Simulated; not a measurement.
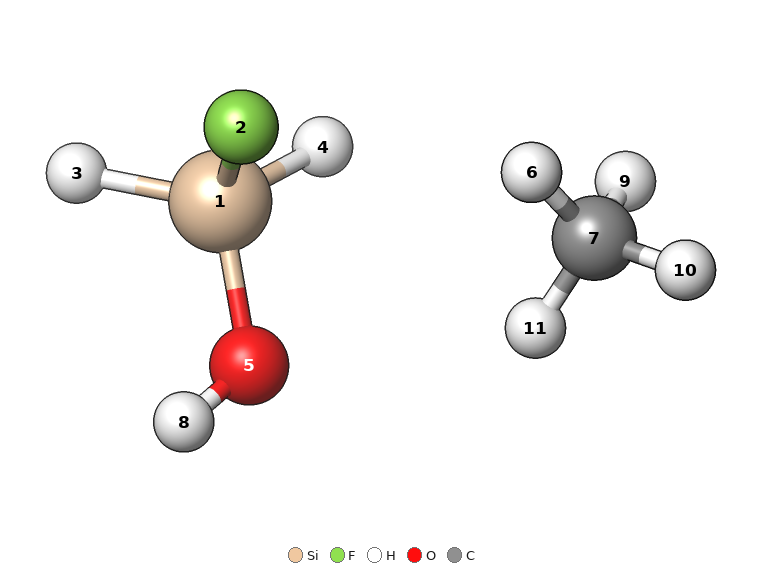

The atoms are numbered. The geometry was computed by an optimisation with PBE0-D4/def2-TZVP. No frequency run is at hand to confirm it as a minimum.

What are the angles F2–Si1–H3, F2–Si1–H4, F2–Si1–O5, H3–Si1–O5, H4–Si1–O5, Si1–O5–H8?

```json
{"angle": "F2–Si1–H3", "degrees": "105.9"}
{"angle": "F2–Si1–H4", "degrees": "108.3"}
{"angle": "F2–Si1–O5", "degrees": "111.0"}
{"angle": "H3–Si1–O5", "degrees": "111.4"}
{"angle": "H4–Si1–O5", "degrees": "106.6"}
{"angle": "Si1–O5–H8", "degrees": "118.9"}
```

Time and hardware: the PBE0-D4/def2-TZVP run behind this (11 atoms in its input) took 2.4 min (wall time) on 4 threads of AMD EPYC. The host was shared with other jobs. The program was a development build.
